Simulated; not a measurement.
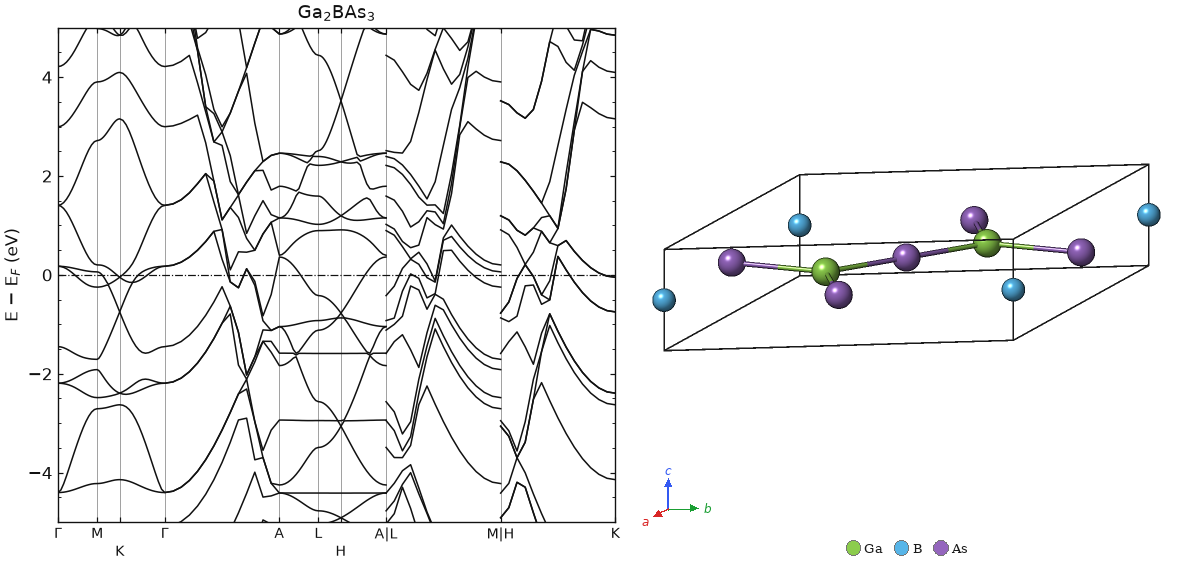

Band structure, beside the structure. Energies are counted from the Fermi level.

Structure: Ga2BAs3, space group P6/mmm, 6 atoms in the cell.

DFT PBE, scalar-relativistic, plane waves, PAW, no spin polarisation, 6×6×14 k mesh, Gaussian smearing of 0.1 eV.

Is there a gap at the Fermi level?

A metal: 4 bands cross the Fermi level along this path.

The structure is an invented one, so it need not be a known or stable phase.

The PBE single point behind this (6 atoms in its input) took 2.4 min of wall time on one thread of Intel Xeon at 2.7 GHz, with a peak memory of 0.94 GiB. The host was shared, and the program was a development build.
